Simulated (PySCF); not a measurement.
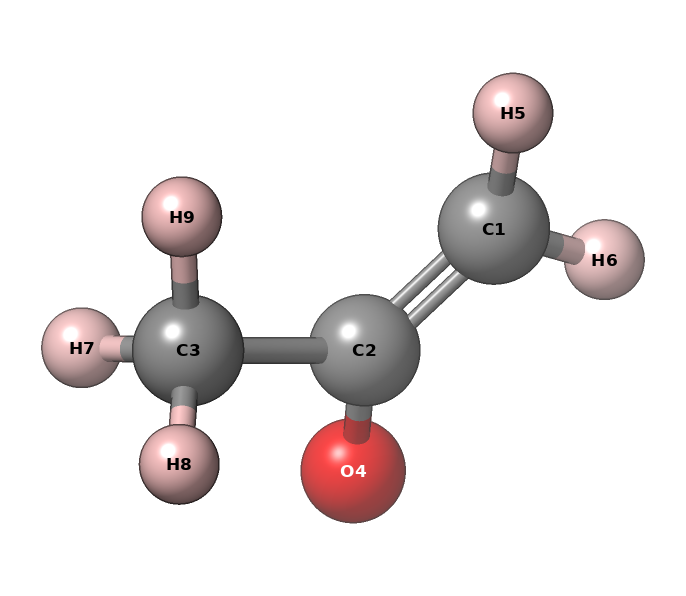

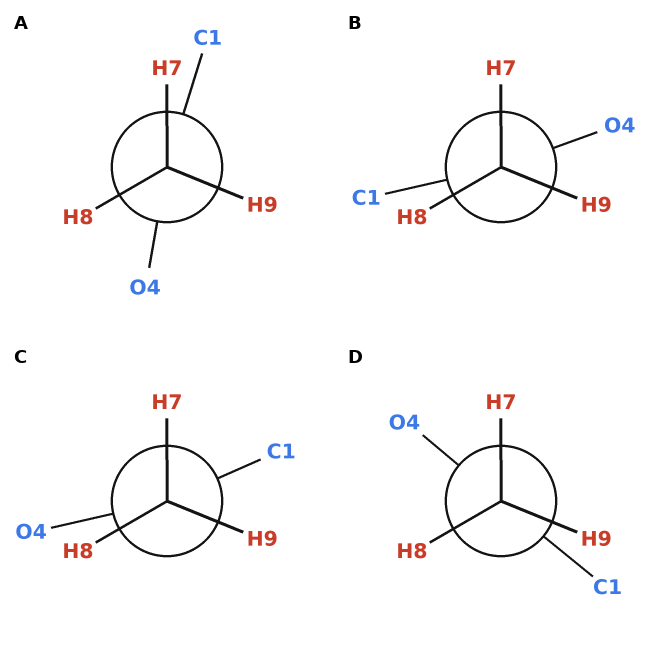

Atoms fade into the background with distance from the viewer. Bonds that would overlap in a projection are set slightly apart. Charge −1, singlet. Geometry: a distorted geometry made from a computed GFN2-xTB structure, not a minimum.

> Which Newman projection shows the view along C3–C2, with C3 in front?

D. The torsion angle H7–C3–C2–O4 is −50°, synclinal (gauche).

Timing: the PBE0/pcSseg-1 NMR shielding run behind this (9 atoms in its input) took 7.6 s on one thread of Arm Neoverse N1, with a peak memory of 0.43 GiB. The host was shared with other jobs.
